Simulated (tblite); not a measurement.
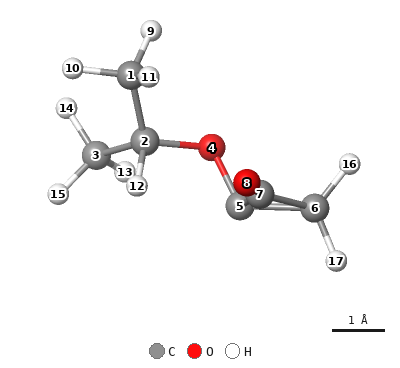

This is the input geometry for a relaxation of C$_{6}$H$_{9}$O$_{2}$ (multiplicity 2). A ball-and-stick model, seen from a free direction.

These are results of GFN2-xTB geometry optimisation, gas phase (tblite), not measurements.

```xyz
17

C    -1.4150    1.0840    0.4237
C    -0.7453   -0.1828    0.0524
C    -1.6862   -1.2247   -0.4856
O     0.2689   -0.0497   -0.9044
C     1.4192   -0.5436   -0.3088
C     2.7571    0.1030   -0.5277
C     1.9813    0.3792    0.7118
O     1.9535    0.9771    1.7816
H    -1.6449    1.6965   -0.4670
H    -2.4147    0.8200    0.9029
H    -0.8574    1.6184    1.1957
H    -0.2821   -0.6459    0.9850
H    -1.2855   -1.6699   -1.3908
H    -2.6879   -0.7993   -0.7625
H    -1.8733   -1.9887    0.2686
H     2.8814    0.9991   -1.1432
H     3.6239   -0.5606   -0.3416
```

Where does the relaxation end?

Answer. Over 119 geometry steps the energy falls by 1.215 eV. H15 moves most after the best rigid fit: 1.03 Å. Largest moves by element: H 1.03 Å, C 0.80 Å, O 0.47 Å. Near-neighbour distances that change, for instance: C5–C7 1.486 → 1.371 Å, O4–C5 1.386 → 1.319 Å, C1–H10 1.140 → 1.086 Å, C1–C2 1.480 → 1.525 Å. Among the angles between lasting bonds that change: O4–C5–C7 112.8° → 150.5°, O4–C5–C6 121.5° → 138.3°, C7–C6–H17 112.3° → 122.7°. Among other motions, torsion angles change about C2–O4 by about 55°, C2–C3 by about 45°.

The structure at the end:

```xyz
17

C    -1.3969    0.9603    0.4642
C    -0.8454   -0.4268    0.1509
C    -1.8640   -1.3064   -0.5587
O     0.2877   -0.3308   -0.7312
C     1.3625    0.2526   -0.2382
C     2.8101    0.3459   -0.5445
C     2.1727    0.5585    0.8245
O     2.3596    0.8629    1.9808
H    -1.6915    1.4617   -0.4553
H    -2.2632    0.8721    1.1132
H    -0.6426    1.5593    0.9693
H    -0.5109   -0.9039    1.0830
H    -1.4249   -2.2720   -0.7951
H    -2.1808   -0.8329   -1.4844
H    -2.7296   -1.4581    0.0791
H     3.1833    1.2214   -1.0669
H     3.3670   -0.5519   -0.8006
```

After the run, drawn alike:

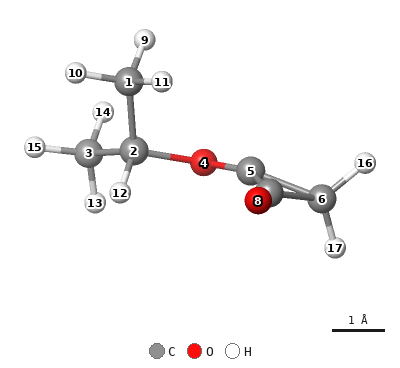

The GFN2-xTB geometry optimisation behind this (17 atoms in its input) needed 0.71 s of wall time on one thread of Arm Neoverse V1, with a peak memory of 0.18 GiB. The host was shared with other jobs, which can slow a run.
